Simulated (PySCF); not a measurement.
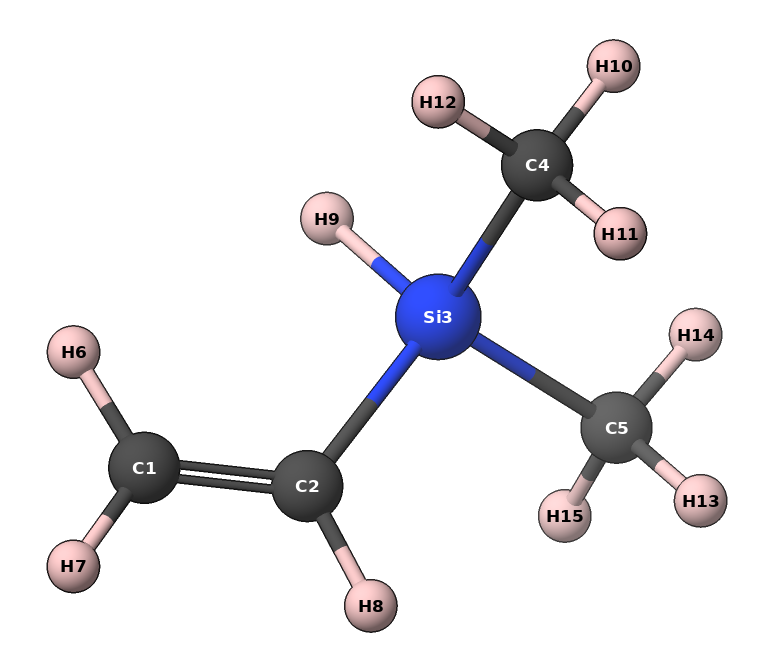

Computed geometry: GFN2-xTB optimisation. No frequency run is at hand to confirm it as a minimum. Method: B3LYP/pcJ-1 indirect spin-spin coupling, non-relativistic, gas phase (PySCF 2.14.0). Isotopes: 13C, 1H, 29Si.

Give the spin–spin coupling constants of these pairs, with the number of bonds between them: C1/Si3, Si3/H14, Si3/H13, Si3/H8, Si3/H11, Si3/H12.

```
    pair  bonds apart  J (Hz)
 C1, Si3            2    −1.8
Si3, H14            2     4.9
Si3, H13            2     5.7
 Si3, H8            2   −10.3
Si3, H11            2     5.6
Si3, H12            2     5.5
```

The geometry is semi-empirical. Around Si such bond lengths and angles can be off by a tenth of an ångström or more and by several degrees, and values that hang on the shape move with them.

Cost: the B3LYP/pcJ-1 indirect spin-spin coupling run behind this (15 atoms in its input) took 85 s of wall time on one thread of Intel Xeon at 2.5 GHz, with a peak memory of 0.98 GiB. The host was shared with other jobs.
